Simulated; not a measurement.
# Scatterers in a linear Zr chain, part 2 of 7

Which defect blocks the current most, and in which spin?

DFT PBE, plane waves, PAW; relaxation of a chain's period (the session's first sound run).

So far, absolute moment (μB): step 2 (the relaxed wire) 0.545.

### 3. The perfect wire

This step: DFT PBE, plane waves, PAW; channels and complex bands of a perfect chain.

At the relaxed period the Bloch states of the perfect chain are found at each energy: those that move forward count the open channels, and those that decay describe how a disturbance dies away inside the wire itself. An energy step of 0.035 eV is under the 0.039 eV that the program asks for its thermal average at 300 K.

input.yaml reads:

```yaml
crystal:
  lattice:
    - [7.5, 0.0, 0.0]
    - [0.0, 7.5, 0.0]
    - [0.0, 0.0, 2.5385322135]
  atoms:
    - { symbol: Zr, position: [0.5, 0.5, 0.0], spin: 0.55 }
magnetization:
  spin_polarized: true
kpoints:
  mp_grid: { grid: [1, 1, 32] }
scf:
  occupations: { method: fermi_dirac, width: 0.05 }
hamiltonian:
  xc: pbe
output:
  transmission:
    e_range: [-2, 2]
    de: 0.035
    kmesh: [1, 1]
    reduced_basis: true
    leads: [[0, 0]]
```

The run is started by

```sh
> dft run input.yaml --threads 4 --pin off --max-ram 8192MiB --backend cpu --events-out ev --progress --plain --runs-dir out
```

Numbers of over 12 decimals in the logs are rounded to 6 here.

The program printed:

```text
[...]
Crystal: 1 atoms, lattice volume = 142.792 Å³
Basis set: ecut = 420 eV, 2809 PW (Γ)
Bands: 11, of which v1, the nominal top of the filled ones, is band 6 counted from 1 (5 counted from 0)
Symmetry: 16 space group operations
[...]
k-points: 17 of 32
[...]
Starting moments: Σ|m| = 0.55 μB on 1 of 1 site
[...]
SCF iter   1: F=—  HF=-4179.863802 eV  |F-HF|=—  |Δ(HF+E_count)|=         —  Δρ=1.74e-2 (↑1.47e-2 ↓1.74e-2)  dr2=2.83e0  dr2_m=9.41e-3  M=0.351 μB ∫|m|=0.351 μB  β_m=0.30  ethr=3.10e-3  ⟨swp⟩=6.1  Hψ=2374  notcnv=0
[...]
SCF iter  12: F=-4180.185729 eV  HF=-4180.185729 eV  |F-HF|=1.46e-11  |Δ(HF+E_count)|=   1.91e-9  Δρ=1.42e-7 (↑1.42e-7 ↓7.57e-8)  dr2=4.84e-11  dr2_m=8.02e-12  M=0.505 μB ∫|m|=0.505 μB  ethr=4.92e-12  ⟨swp⟩=3.2  Hψ=1455  notcnv=0
SCF 1 converged in 12 iterations: F = -4180.185729 eV  dr2 = 4.84e-11
[...]
the search or the solves at the SCF's close seem to have found levels that the self-consistency loop had missed (the run counts 2). By its estimate they hold under 1e-12 electrons; where the run keeps them, the occupations were computed again with them
transmission: 8 of 48 steps passed
transmission: 12 of 48 steps passed
[...]
transmission: 48 of 48 steps passed
SCF converged after 12 iterations
Magnetization: 0.5052 μB (6.2526 up, 5.7474 down)
Absolute magnetization: 0.5054 μB (∫|ρ↑−ρ↓|, with the PAW one-centre terms)
[...]
Per-site moments (μB) at R_I (Å): [(0.212986, 1.047145)]
Free energy (F): -4180.185729 eV
[...]
Internal energy: -4180.161891 eV  (E = F + TS)
E sigma→0 (E₀):  -4180.173810 eV
Entropy (-TS):   -0.023839 eV (-23.839 meV/atom)
Fermi energy:    -0.598629 eV
[...]
--- Band table (eV; the first three rows and the last of 34) ---
  k-point 0 ↑: bands = [... 2 lower, -28.2380, -25.9692, -3.1444, -1.9377, -0.8826, -0.6686, 0.8693, 0.8693, ... 1 higher]
  k-point 1 ↑: bands = [... 2 lower, -28.2341, -26.0048, -3.0784, -1.9047, -0.8670, -0.6534, 0.8621, 0.8621, ... 1 higher]
  k-point 2 ↑: bands = [... 2 lower, -28.2222, -26.1094, -2.8886, -1.8001, -0.8204, -0.6083, 0.8353, 0.8353, ... 1 higher]
  k-point 16 ↓: bands = [... 2 lower, -27.5345, -27.5345, -2.1582, -2.1582, 1.7245, 1.7861, 2.3323, 3.8399, ... 1 higher]
--- Transmission ---
  basis      : 497 plane waves across, 4 finite elements along
  points     : 1, standing for a mesh of 1 x 1
  filling    : by the input's occupations and mesh, since the crystals that have channels conduct as metals do. If one of these is a semiconductor, that mesh has misplaced its level
  energies   : 115 from -2.000000 to 1.990000 eV about the Fermi level, 0.035000 eV apart; the leads are filled to 0.000000 eV, and channels, transmission and decay are at -0.005000 eV
  crystal 0  : Zr1, at the sites [0, 0], period 2.5385 Å: whole cells are its period
    offset         : up to 0.0000 Å between an atom of the period and one for which it stands
    filled         : 2.6 meV under the level at which it is neutral
    channels       : 6.000000e0 up, 4.000000e0 down
    conductance    : 6.8455e14 S/m² at 300 K; may be off by some 0.0 % by where its bands' edges are placed, 0.1 % from the distance to neutral
```

It took 20 s on 4 threads of Arm Neoverse V2, shared host; peak memory 0.59 GiB.

The column dr2 measures how far the density is from self-consistency, as an energy; F and HF (Harris–Foulkes) agree once it is small.

This step gave:

- energy at zero smearing: -4180.1738 eV
- total moment: 0.5052 μB
- absolute moment: 0.5054 μB
- channels at the energy nearest the Fermi level, spin up: 6
- channels at the energy nearest the Fermi level, spin down: 4
- conductance of the lead as this run defines it: 4.970 G₀
- band gap: 0 eV

Open channels of the lead against energy, zero at the Fermi level:

```tsv
energy (eV)	spin up	spin down
-2.000	1	1
-1.790	1	1
-1.615	3	1
-1.405	3	3
-1.195	4	3
-0.985	4	4
-0.810	4	4
-0.600	4	4
-0.390	4	4
-0.215	5	4
-0.005	6	4
0.205	6	6
0.415	6	6
0.590	6	6
0.800	6	6
1.010	6	6
1.185	6	6
1.395	6	6
1.605	4	6
1.815	4	4
```

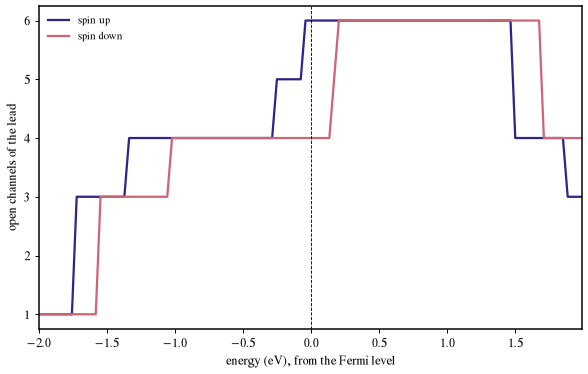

Open channels of the lead against energy.

Spin up; the slowest values at each energy, most degenerate partners merged, listed up to 1.5 1/Å. The Im kz of the slowest decaying states by energy, zero at the Fermi level:

```tsv
energy (eV)	decay 1 (Å⁻¹)	decay 2 (Å⁻¹)	decay 3 (Å⁻¹)	decay 4 (Å⁻¹)
-2.0000	0.215	0.382	0.773	0.828
-1.7550	0.0479	0.295	0.719	0.777
-1.5100	0.182	0.660	0.722	1.04
-1.2650	0.594	0.662	1.00	1.13
-0.9850	0.506	0.583	0.965	1.10
-0.7400	0.411	0.503	0.929	1.07
-0.4950	0.282	0.404	0.890	1.03
-0.2500	0.265	0.850	1.00	1.17
-0.0050	0.807	0.968	1.14	1.28
0.2400	0.760	0.933	1.10	1.26
0.4850	0.709	0.897	1.07	1.23
0.7650	0.643	0.854	1.03	1.20
1.0100	0.574	0.814	1.000	1.17
1.2550	0.483	0.773	0.964	1.15
1.5000	0.232	0.728	0.926	1.12
1.7450	0.307	0.681	0.887	1.09
```

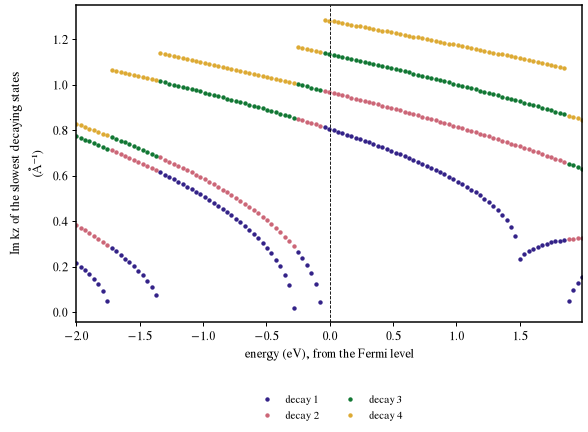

Im kz of the slowest decaying states against energy.

Spin down; the slowest values at each energy, most degenerate partners merged, listed up to 1.5 1/Å. Table of Im kz of the slowest decaying states by energy, zero at the Fermi level:

```tsv
energy (eV)	decay 1 (Å⁻¹)	decay 2 (Å⁻¹)	decay 3 (Å⁻¹)	decay 4 (Å⁻¹)
-2.0000	0.279	0.474	0.855	0.876
-1.7550	0.187	0.403	0.808	0.830
-1.5100	0.320	0.758	0.780	1.07
-1.2650	0.216	0.704	0.726	1.03
-0.9850	0.635	0.657	0.996	1.11
-0.7400	0.567	0.589	0.961	1.08
-0.4950	0.487	0.510	0.925	1.05
-0.2500	0.388	0.414	0.886	1.02
-0.0050	0.250	0.284	0.846	0.987
0.2400	0.803	0.953	1.13	1.27
0.4850	0.756	0.917	1.10	1.25
0.7650	0.698	0.875	1.06	1.22
1.0100	0.639	0.837	1.03	1.19
1.2550	0.570	0.796	0.993	1.16
1.5000	0.480	0.753	0.956	1.14
1.7450	0.235	0.708	0.918	1.11
```

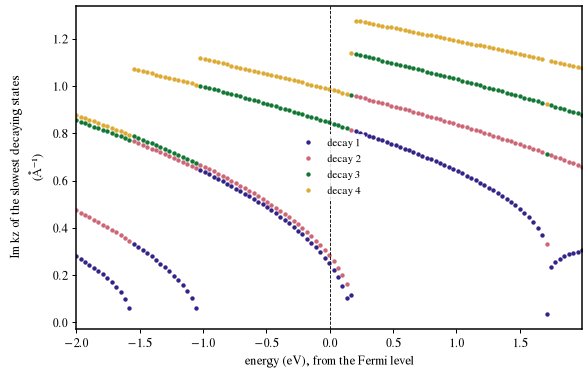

Im kz of the slowest decaying states, plotted against energy.

By hand: the program gives 6.8455 × 10^14 S/m² over the cell's cross-section of 56.25 Å² = 5.625 × 10^-19 m², so one cell conducts 3.851 × 10^-4 S. Divided by G0 = 2e²/h = 7.748 × 10^-5 S this is 4.97 G0, a resistance of 2.60 kΩ.

At the computed energy nearest the Fermi level there are 6 spin-up and 4 spin-down channels, and the thermal average gives 4.97 G₀.

(Part 2 of 7 ends here.)

[Logs are printed without paths, hosts, clocks, repeated set-up lines and the standing remarks that a program may print on its own settings, such as how far it seeks lower states.]

[Hosts, paths, dates, database ids (printed as entryN), source tags and the programs' standing remarks are cut or masked in the printed files.]
